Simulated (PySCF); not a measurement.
**CH8OSi2: core binding energies at several levels of theory**

Aim: compute the core binding energies of CH8OSi2 (`C[SiH2]O[SiH3]`) at several levels, and see how far they spread and what each costs.

The runs use PySCF 2.14.0, with density-fitted response routines of our own; the level of theory stands in each step. All values are computed, except where a source is named. Atoms are numbered from 0 throughout.

### 1 The molecule as given

12 atoms, charge 0, multiplicity 1; geometry from: GFN2-xTB. The atoms were then displaced at random by about 0.01 Å, so the start is not that level's minimum.

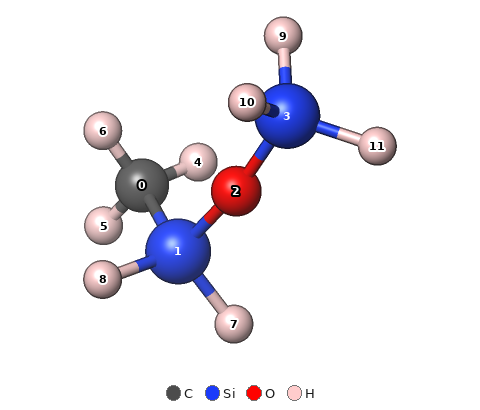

As it starts; carbon dark grey, silicon blue, oxygen red, hydrogen pink, atoms numbered; sticks join atoms by distance.

### 2 Relaxing the molecule at PBE0-D3(BJ)/def2-SVP

What the job is given:

```
{"job": {"xc": "PBE0", "basis": "def2-SVP", "d3": "d3bj", "grid": 1, "shake": 0.01, "kind": "geom"}, "charge": 0, "multiplicity": 1}
C      1.907510    -0.541330     0.331110
Si     0.689460     0.729830    -0.456230
O     -0.841580     0.420640     0.020890
Si    -2.151160    -0.145270     0.680670
H      1.636840    -1.540880     0.027500
H      2.906630    -0.321260     0.014990
H      1.866450    -0.470370     1.412770
H      0.691380     0.619400    -1.918300
H      0.972520     2.106210     0.011760
H     -1.846250    -1.297760     1.535360
H     -2.756150     0.945760     1.478910
H     -3.035960    -0.533240    -0.427810
```

Started as:

```sh
OMP_NUM_THREADS=1 python probes_run.py task.json out
```

This one command runs all jobs of the session in turn.

What it wrote:

```text
step   0  E = -696.54842615  max force = 0.038123
step   1  E = -696.55683388  max force = 0.011633
step   2  E = -696.55737710  max force = 0.005882
step   3  E = -696.55743428  max force = 0.001593
step   4  E = -696.55744360  max force = 0.000298
optimisation converged
```

Run time: 30 s. Hardware: 1 thread of Arm Neoverse N1, shared host; peak memory 0.43 GiB.

Along the way:

```
step  energy from step 0 (eV)  largest force component (eV/Å)
   0                   0.0000                          1.9604
   1                  -0.2288                          0.5982
   2                  -0.2436                          0.3025
   3                  -0.2451                          0.0819
   4                  -0.2454                          0.0153
```

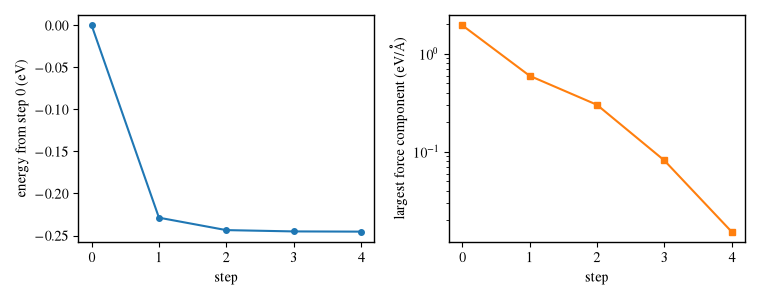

Energy and largest force along the relaxation.

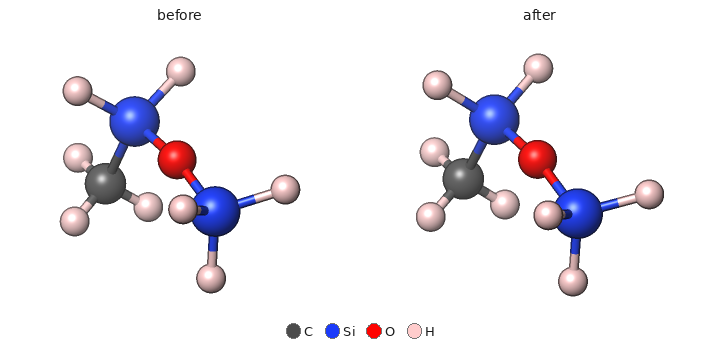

Before and after, at one scale.

Close pairs (by a distance rule), those that changed most:

```
   bond  before (Å)  after (Å)  change (Å)
 O2–Si3       1.572      1.644      +0.072
 C0–Si1       1.929      1.868      -0.061
  C0–H5       1.071      1.102      +0.031
 Si3–H9       1.467      1.495      +0.028
 Si1–H7       1.466      1.494      +0.028
Si3–H11       1.470      1.493      +0.022
  C0–H4       1.079      1.101      +0.022
 Si1–O2       1.633      1.653      +0.020
```

The final coordinates are the input of the step that follows.

```
                         at the end point                 value
rotational constants (GHz, main isotopes)  10.697, 1.999, 1.774
                        dipole moment (D)                  0.96
```

### 3 X-ray photoelectron lines: SCAN, X2C

What the job is given:

```
{"job": {"kind": "xps"}, "charge": 0, "multiplicity": 1}
C      1.913095    -0.500967     0.251730
Si     0.712445     0.744109    -0.453643
O     -0.829284     0.417679     0.045671
Si    -2.192620    -0.173600     0.748287
H      1.661437    -1.522217    -0.073424
H      2.937842    -0.278115    -0.085855
H      1.904717    -0.478603     1.352511
H      0.742883     0.704845    -1.947139
H      1.073806     2.122969    -0.003895
H     -1.865157    -1.348437     1.613514
H     -2.828175     0.883893     1.589082
H     -3.158113    -0.604576    -0.305545
```

Method: delta-SCF UKS SCAN, pcX-2 on the ionised atom, pcseg-1 elsewhere, spin-free X2C.

What it wrote:

```text
ground state, core basis on atom 0 (C), 135 functions
  cycle   1  E = -698.15496047  |g| = 7.93e-01
  cycle   2  E = -697.80456914  |g| = 1.54e+00
  cycle   3  E = -698.27413001  |g| = 1.85e-01
  cycle   4  E = -698.28109794  |g| = 6.42e-02
  cycle   5  E = -698.28211535  |g| = 9.60e-03
  cycle   6  E = -698.28214494  |g| = 2.46e-03
  cycle   7  E = -698.28214638  |g| = 5.14e-04
  cycle   8  E = -698.28214588  |g| = 1.02e-04
  E(ground) = -698.35016729 Eh
hole in C 1s of atom 0
  cycle   1  E = -687.04944516  |g| = 1.50e+00
  cycle   2  E = -686.54229203  |g| = 1.70e+00
  cycle   3  E = -687.57519133  |g| = 3.14e-01
  cycle   4  E = -687.59807721  |g| = 2.02e-01
  cycle   5  E = -687.61277365  |g| = 4.87e-02
  cycle   6  E = -687.61361610  |g| = 5.48e-03
  cycle   7  E = -687.61363329  |g| = 2.89e-03
  cycle   8  E = -687.61363856  |g| = 8.57e-04
  cycle   9  E = -687.61363899  |g| = 3.82e-04
  E(ion) = -687.68062350 Eh   <S^2> = 0.7669   hole on atom = 1.000   binding energy = 290.333 eV
ground state, core basis on atom 1 (Si), 146 functions
  cycle   1  E = -698.38437490  |g| = 2.89e-01
  cycle   2  E = -698.38445538  |g| = 4.53e-02
  cycle   3  E = -698.38445739  |g| = 3.54e-02
  cycle   4  E = -698.38468568  |g| = 7.88e-03
  cycle   5  E = -698.38469913  |g| = 1.85e-03
  cycle   6  E = -698.38470065  |g| = 3.54e-04
  E(ground) = -698.41097445 Eh
hole in Si 1s of atom 1
  cycle   1  E = -629.44181553  |g| = 4.35e+00
  cycle   2  E = -629.59199496  |g| = 2.11e+00
  cycle   3  E = -630.21270447  |g| = 7.11e-01
  cycle   4  E = -630.45822679  |g| = 2.86e-01
  cycle   5  E = -630.48260562  |g| = 1.52e-01
  cycle   6  E = -630.49198857  |g| = 2.78e-02
  cycle   7  E = -630.49220254  |g| = 1.34e-02
  cycle   8  E = -630.49230083  |g| = 3.31e-03
  cycle   9  E = -630.49230611  |g| = 5.40e-04
  cycle  10  E = -630.49230754  |g| = 1.12e-04
  E(ion) = -630.52675529 Eh   <S^2> = 0.7521   hole on atom = 1.000   binding energy = 1847.224 eV
hole in Si 2p of atom 1
  cycle   1  E = -694.10341517  |g| = 1.24e+00
  cycle   2  E = -694.03168987  |g| = 1.06e+00
  cycle   3  E = -694.38956553  |g| = 2.54e-01
  cycle   4  E = -694.41621974  |g| = 1.26e-01
  cycle   5  E = -694.42108882  |g| = 5.14e-02
  cycle   6  E = -694.42224972  |g| = 1.03e-02
  cycle   7  E = -694.42229300  |g| = 4.99e-03
  cycle   8  E = -694.42230682  |g| = 5.68e-04
  cycle   9  E = -694.42230693  |g| = 1.37e-04
  E(ion) = -694.45952138 Eh   <S^2> = 0.7512   hole on atom = 1.003   binding energy = 107.525 eV
  2p3/2 = 107.271 eV   2p1/2 = 107.897 eV
ground state, core basis on atom 2 (O), 135 functions
  cycle   1  E = -698.31918687  |g| = 1.15e-01
  cycle   2  E = -698.31643292  |g| = 1.45e-01
  cycle   3  E = -698.31979523  |g| = 4.79e-02
  cycle   4  E = -698.32017625  |g| = 4.76e-03
  cycle   5  E = -698.32018214  |g| = 5.43e-04
  cycle   6  E = -698.32018248  |g| = 1.07e-04
  E(ground) = -698.38442732 Eh
hole in O 1s of atom 2
  cycle   1  E = -677.72554797  |g| = 2.23e+00
  cycle   2  E = -677.29746921  |g| = 2.18e+00
  cycle   3  E = -678.51219709  |g| = 3.79e-01
  cycle   4  E = -678.55110615  |g| = 1.06e-01
  cycle   5  E = -678.55597508  |g| = 4.62e-02
  cycle   6  E = -678.55712582  |g| = 7.79e-03
  cycle   7  E = -678.55716031  |g| = 1.84e-03
  cycle   8  E = -678.55716173  |g| = 5.96e-04
  cycle   9  E = -678.55716192  |g| = 1.44e-04
  E(ion) = -678.62180798 Eh   <S^2> = 0.7615   hole on atom = 1.000   binding energy = 537.768 eV
ground state, core basis on atom 3 (Si), 146 functions
  cycle   1  E = -698.38038128  |g| = 3.08e-01
  cycle   2  E = -698.37511201  |g| = 2.05e-01
  cycle   3  E = -698.37636912  |g| = 1.82e-01
  cycle   4  E = -698.38263795  |g| = 1.47e-02
  cycle   5  E = -698.38267161  |g| = 1.82e-03
  cycle   6  E = -698.38267244  |g| = 6.02e-04
  cycle   7  E = -698.38267319  |g| = 1.80e-04
  E(ground) = -698.40956916 Eh
hole in Si 1s of atom 3
  cycle   1  E = -629.43490869  |g| = 4.35e+00
  cycle   2  E = -628.17075922  |g| = 2.41e+00
  cycle   3  E = -628.94622490  |g| = 1.62e+00
  cycle   4  E = -630.36743824  |g| = 5.12e-01
  cycle   5  E = -630.39475508  |g| = 4.71e-01
  cycle   6  E = -630.47881517  |g| = 6.08e-02
  cycle   7  E = -630.48062911  |g| = 2.07e-02
  cycle   8  E = -630.48083862  |g| = 7.93e-03
  cycle   9  E = -630.48087332  |g| = 1.51e-03
  cycle  10  E = -630.48087352  |g| = 3.73e-04
  E(ion) = -630.51587440 Eh   <S^2> = 0.7522   hole on atom = 1.000   binding energy = 1847.482 eV
hole in Si 2p of atom 3
  cycle   1  E = -694.09635363  |g| = 1.23e+00
  cycle   2  E = -693.63155646  |g| = 1.23e+00
  cycle   3  E = -694.32185605  |g| = 3.68e-01
  cycle   4  E = -694.40592805  |g| = 8.76e-02
  cycle   5  E = -694.40867279  |g| = 5.55e-02
  cycle   6  E = -694.41012527  |g| = 1.88e-02
  cycle   7  E = -694.41023170  |g| = 9.57e-03
  cycle   8  E = -694.41027055  |g| = 2.19e-03
  cycle   9  E = -694.41027304  |g| = 4.98e-04
  E(ion) = -694.44806201 Eh   <S^2> = 0.7512   hole on atom = 1.003   binding energy = 107.798 eV
  2p3/2 = 107.547 eV   2p1/2 = 108.173 eV
```

Wall time 48 s (1 thread of Arm Neoverse N1, shared host); peak memory 0.48 GiB.

Binding energies by hole, beside the orbital energy of the ground state; the difference holds orbital relaxation and, for a density functional, its self-interaction error:

```
       hole  stands for                  environment  ΔSCF (eV; 2p as the shell's mean)  −ε (eV)   ⟨S²⟩
  C1s on C0          C0   methyl carbon bonded to Si                             290.33    273.3  0.767
Si1s on Si1         Si1  silicon bonded to C, O, 2 H                            1847.22   1793.8  0.752
Si2p on Si1         Si1  silicon bonded to C, O, 2 H                             107.48     96.5  0.751
  O1s on O2          O2        oxygen bonded to 2 Si                             537.77    516.4  0.761
Si1s on Si3         Si3     silicon bonded to O, 3 H                            1847.48   1794.0  0.752
Si2p on Si3         Si3     silicon bonded to O, 3 H                             107.76     96.7  0.751
```

With the spin-orbit splitting: Si1 2p3/2 107.27, 2p1/2 107.90 eV; Si3 2p3/2 107.55, 2p1/2 108.17 eV. The table gives each 2p level as the mean over the whole 2p shell (two parts 2p3/2, one part 2p1/2), which differs a little from the single hole in the log.

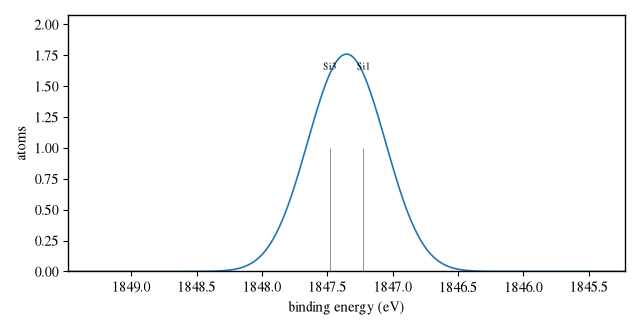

The Si1s photoelectron lines, weighted by the number of atoms. Lines are broadened to a width of 0.60 eV (Gaussian).

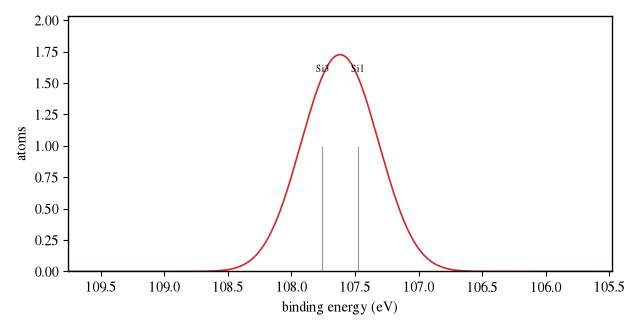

The Si2p photoelectron lines, weighted by the number of atoms. Lines are broadened to a width of 0.60 eV (Gaussian).

### 4 Core holes by ΔSCF: B3LYP, X2C

The job, as its differences from that of step 3:

```diff
@@ -1,2 +1,2 @@
-{"job": {"kind": "xps"}, "charge": 0, "multiplicity": 1}
+{"job": {"kind": "xps", "xc": "B3LYP"}, "charge": 0, "multiplicity": 1}
 C      1.913095    -0.500967     0.251730
```

Level: delta-SCF UKS B3LYP, pcX-2 on the ionised atom, pcseg-1 elsewhere, spin-free X2C.

What it wrote:

```text
ground state, core basis on atom 0 (C), 135 functions
  cycle   1  E = -698.27450978  |g| = 7.85e-01
  cycle   2  E = -698.01142992  |g| = 1.39e+00
  cycle   3  E = -698.39019384  |g| = 1.34e-01
  cycle   4  E = -698.39374075  |g| = 5.24e-02
  cycle   5  E = -698.39439819  |g| = 6.74e-03
  cycle   6  E = -698.39441279  |g| = 9.28e-04
  cycle   7  E = -698.39441220  |g| = 1.79e-04
  E(ground) = -698.39434448 Eh
hole in C 1s of atom 0
  cycle   1  E = -687.16513533  |g| = 1.51e+00
  cycle   2  E = -686.76194591  |g| = 1.65e+00
  cycle   3  E = -687.69645004  |g| = 2.52e-01
  cycle   4  E = -687.71570061  |g| = 1.29e-01
  cycle   5  E = -687.72165621  |g| = 2.70e-02
  cycle   6  E = -687.72194469  |g| = 2.70e-03
  cycle   7  E = -687.72195174  |g| = 1.07e-03
  cycle   8  E = -687.72195286  |g| = 4.53e-04
  E(ion) = -687.72183328 Eh   <S^2> = 0.7594   hole on atom = 1.000   binding energy = 290.414 eV
ground state, core basis on atom 1 (Si), 146 functions
  cycle   1  E = -698.46925549  |g| = 1.68e-01
  cycle   2  E = -698.46940925  |g| = 4.28e-02
  cycle   3  E = -698.46952021  |g| = 2.24e-02
  cycle   4  E = -698.46959394  |g| = 7.08e-03
  cycle   5  E = -698.46960193  |g| = 1.13e-03
  cycle   6  E = -698.46960296  |g| = 1.08e-04
  E(ground) = -698.46937598 Eh
hole in Si 1s of atom 1
  cycle   1  E = -629.56552477  |g| = 4.39e+00
  cycle   2  E = -629.94541929  |g| = 1.98e+00
  cycle   3  E = -630.47322791  |g| = 5.81e-01
  cycle   4  E = -630.60316245  |g| = 2.73e-01
  cycle   5  E = -630.62877596  |g| = 1.07e-01
  cycle   6  E = -630.63354384  |g| = 1.19e-02
  cycle   7  E = -630.63359185  |g| = 6.02e-03
  cycle   8  E = -630.63361210  |g| = 5.82e-04
  cycle   9  E = -630.63361235  |g| = 1.28e-04
  E(ion) = -630.63337251 Eh   <S^2> = 0.7516   hole on atom = 1.000   binding energy = 1845.912 eV
hole in Si 2p of atom 1
  cycle   1  E = -694.19693367  |g| = 1.23e+00
  cycle   2  E = -694.22401362  |g| = 9.63e-01
  cycle   3  E = -694.50131226  |g| = 1.89e-01
  cycle   4  E = -694.51464212  |g| = 1.01e-01
  cycle   5  E = -694.51795066  |g| = 3.38e-02
  cycle   6  E = -694.51845152  |g| = 5.53e-03
  cycle   7  E = -694.51846676  |g| = 1.02e-03
  cycle   8  E = -694.51846753  |g| = 2.45e-04
  E(ion) = -694.51821679 Eh   <S^2> = 0.7515   hole on atom = 1.002   binding energy = 107.517 eV
  2p3/2 = 107.264 eV   2p1/2 = 107.885 eV
ground state, core basis on atom 2 (O), 135 functions
  cycle   1  E = -698.42963681  |g| = 7.26e-02
  cycle   2  E = -698.42920893  |g| = 6.35e-02
  cycle   3  E = -698.42972377  |g| = 3.57e-02
  cycle   4  E = -698.42993155  |g| = 2.73e-03
  cycle   5  E = -698.42993457  |g| = 2.90e-04
  E(ground) = -698.42956255 Eh
hole in O 1s of atom 2
  cycle   1  E = -677.85024235  |g| = 2.24e+00
  cycle   2  E = -677.53408663  |g| = 2.14e+00
  cycle   3  E = -678.65173276  |g| = 2.94e-01
  cycle   4  E = -678.67501358  |g| = 7.04e-02
  cycle   5  E = -678.67700519  |g| = 2.73e-02
  cycle   6  E = -678.67738756  |g| = 2.74e-03
  cycle   7  E = -678.67739164  |g| = 6.03e-04
  cycle   8  E = -678.67739163  |g| = 1.99e-04
  E(ion) = -678.67703066 Eh   <S^2> = 0.7565   hole on atom = 1.000   binding energy = 537.494 eV
ground state, core basis on atom 3 (Si), 146 functions
  cycle   1  E = -698.46686667  |g| = 1.80e-01
  cycle   2  E = -698.46550010  |g| = 1.20e-01
  cycle   3  E = -698.46657536  |g| = 8.56e-02
  cycle   4  E = -698.46790213  |g| = 1.05e-02
  cycle   5  E = -698.46792008  |g| = 8.75e-04
  cycle   6  E = -698.46792049  |g| = 2.15e-04
  E(ground) = -698.46808344 Eh
hole in Si 1s of atom 3
  cycle   1  E = -629.55888901  |g| = 4.38e+00
  cycle   2  E = -629.97865592  |g| = 1.95e+00
  cycle   3  E = -630.48549152  |g| = 5.54e-01
  cycle   4  E = -630.58159334  |g| = 3.23e-01
  cycle   5  E = -630.61845285  |g| = 9.43e-02
  cycle   6  E = -630.62241426  |g| = 7.82e-03
  cycle   7  E = -630.62243683  |g| = 3.76e-03
  cycle   8  E = -630.62244402  |g| = 7.87e-04
  cycle   9  E = -630.62244453  |g| = 1.55e-04
  E(ion) = -630.62255358 Eh   <S^2> = 0.7517   hole on atom = 1.000   binding energy = 1846.171 eV
hole in Si 2p of atom 3
  cycle   1  E = -694.19039792  |g| = 1.22e+00
  cycle   2  E = -694.25913212  |g| = 9.13e-01
  cycle   3  E = -694.49163963  |g| = 1.90e-01
  cycle   4  E = -694.50206350  |g| = 1.16e-01
  cycle   5  E = -694.50685985  |g| = 2.39e-02
  cycle   6  E = -694.50713280  |g| = 3.20e-03
  cycle   7  E = -694.50713841  |g| = 1.01e-03
  cycle   8  E = -694.50713814  |g| = 3.22e-04
  E(ion) = -694.50726841 Eh   <S^2> = 0.7515   hole on atom = 1.002   binding energy = 107.779 eV
  2p3/2 = 107.534 eV   2p1/2 = 108.154 eV
```

Run time: 59 s. Hardware: 1 thread of Arm Neoverse N1, shared host; peak memory 0.55 GiB.

Binding energies by hole, beside the orbital energy of the ground state; the difference holds orbital relaxation and, for a density functional, its self-interaction error:

```
       hole  stands for                  environment  ΔSCF (eV; 2p as the shell's mean)  −ε (eV)   ⟨S²⟩
  C1s on C0          C0   methyl carbon bonded to Si                             290.41    276.7  0.759
Si1s on Si1         Si1  silicon bonded to C, O, 2 H                            1845.91   1803.3  0.752
Si2p on Si1         Si1  silicon bonded to C, O, 2 H                             107.47     99.1  0.751
  O1s on O2          O2        oxygen bonded to 2 Si                             537.49    520.6  0.757
Si1s on Si3         Si3     silicon bonded to O, 3 H                            1846.17   1803.5  0.752
Si2p on Si3         Si3     silicon bonded to O, 3 H                             107.74     99.3  0.752
```

With the spin-orbit splitting: Si1 2p3/2 107.26, 2p1/2 107.89 eV; Si3 2p3/2 107.53, 2p1/2 108.15 eV. The table gives each 2p level as the mean over the whole 2p shell (two parts 2p3/2, one part 2p1/2), which differs a little from the single hole in the log.

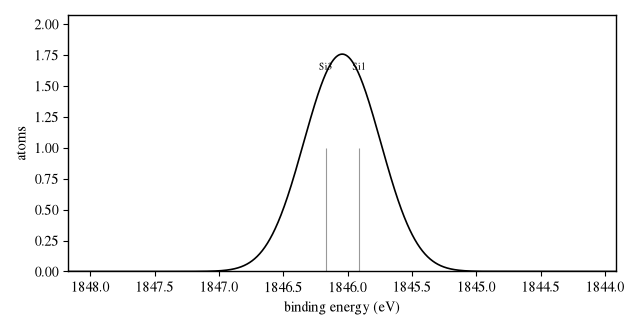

The Si1s photoelectron lines, weighted by the number of atoms. Lines are broadened to a width of 0.60 eV (Gaussian).

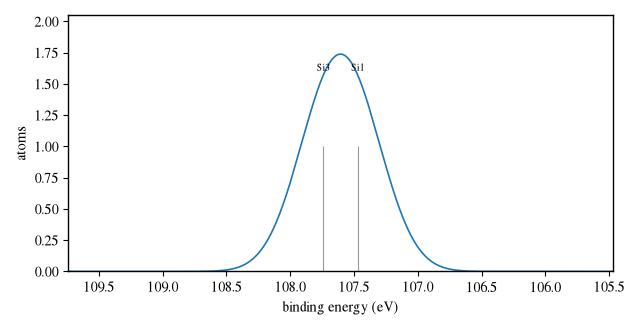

The Si2p photoelectron lines, weighted by the number of atoms. Lines are broadened to a width of 0.60 eV (Gaussian).

(Continued in part 2 of 4.)
